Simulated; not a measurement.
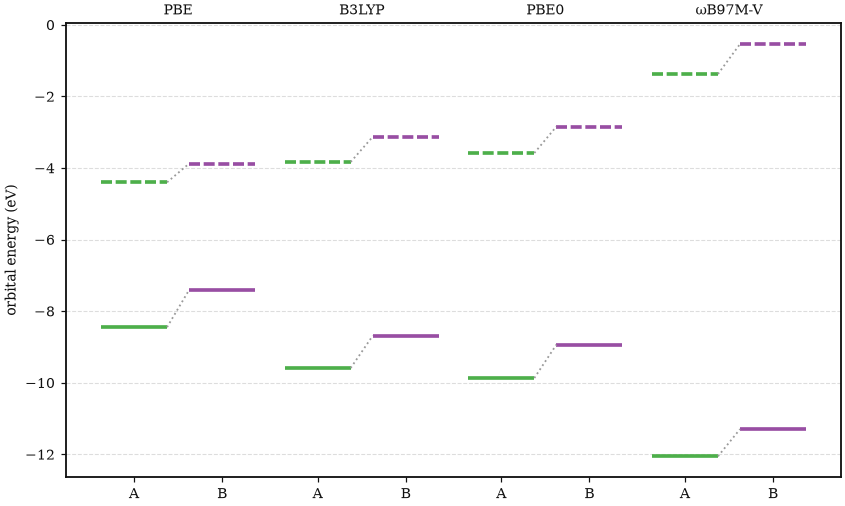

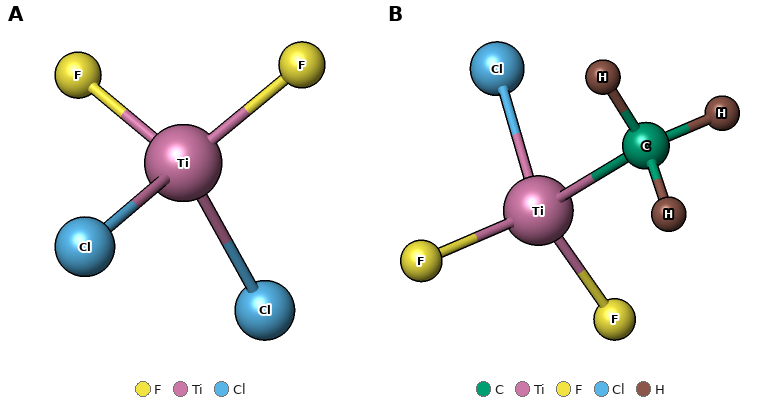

One change: A, TiCl₂F₂ (SMILES [F][Ti]([F])([Cl])[Cl]), becomes B, CH₃ClF₂Ti (SMILES [CH3][Ti]([F])([F])[Cl]). Cl on Ti is replaced by CH₃. HOMO (solid) and LUMO (dashed) computed in def2-TZVPP at PBE0-D4/def2-TZVP geometries, both minima by their frequencies, gas phase.

Q: What does the change do to HOMO and LUMO?

A: PBE: the HOMO rises by 1.04 eV, the LUMO rises by 0.52 eV, and the separation goes from 4.05 to 3.53 eV. B3LYP: the HOMO rises by 0.90 eV, the LUMO rises by 0.70 eV, and the separation goes from 5.76 to 5.56 eV. PBE0: the HOMO rises by 0.93 eV, the LUMO rises by 0.74 eV, and the separation goes from 6.29 to 6.09 eV. ωB97M-V: the HOMO rises by 0.76 eV, the LUMO rises by 0.84 eV, and the separation goes from 10.68 to 10.76 eV.

Q: Do the functionals agree on the effect?

A: They agree on the direction for both levels; the HOMO shift lies between 0.76 and 1.04 eV and the LUMO shift between 0.52 and 0.84 eV, while the separations themselves differ by up to 7.2 eV between functionals.
